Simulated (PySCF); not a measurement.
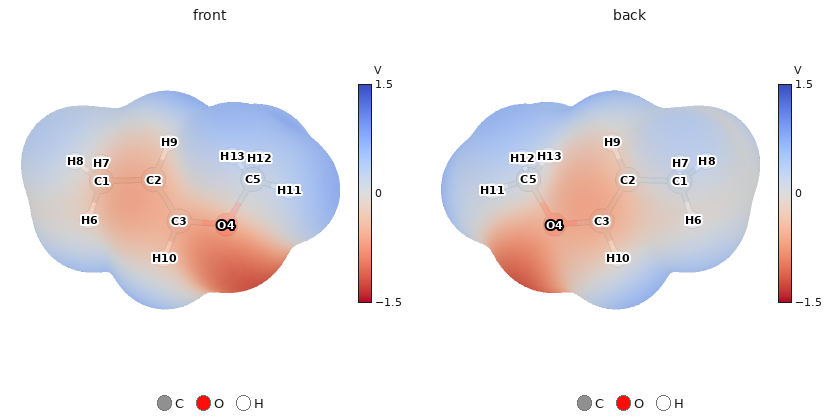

C4H8O (SMILES C/C=C/OC). The electrostatic potential painted on the density surface at 0.001 e/bohr³, seen from the front and from behind; red is negative and blue positive.

Geometry: GFN2-xTB.

Computed with PySCF, PBE0/pcSseg-1, SCF density, gas phase, non-relativistic.

```xyz
13

C     2.1307   -0.0197    0.3088
C     0.6457    0.1058    0.1989
C    -0.0799   -0.6316   -0.6291
O    -1.4255   -0.6184   -0.8250
C    -2.1834    0.2856   -0.0596
H     2.5069   -0.7794   -0.3712
H     2.4158   -0.2883    1.3261
H     2.6113    0.9299    0.0732
H     0.1913    0.8436    0.8433
H     0.3718   -1.3713   -1.2768
H    -3.2195    0.1421   -0.3615
H    -2.0836    0.0813    1.0115
H    -1.8860    1.3209   -0.2562
```

### Describe the electrostatic potential map.

The most negative region (about −1.2 V, or −28 kcal/mol for a unit charge) lies over O4, the most positive (about +0.6 V, or +14 kcal/mol for a unit charge) over C5, H9 and H11. O4 is a likely acceptor of a hydrogen bond.

Time and hardware: the PBE0/pcSseg-1 NMR shielding run behind this (13 atoms in its input) needed 12 s on one thread of Arm Neoverse V1, with a peak memory of 0.57 GiB. The host was shared, so the time is rough.
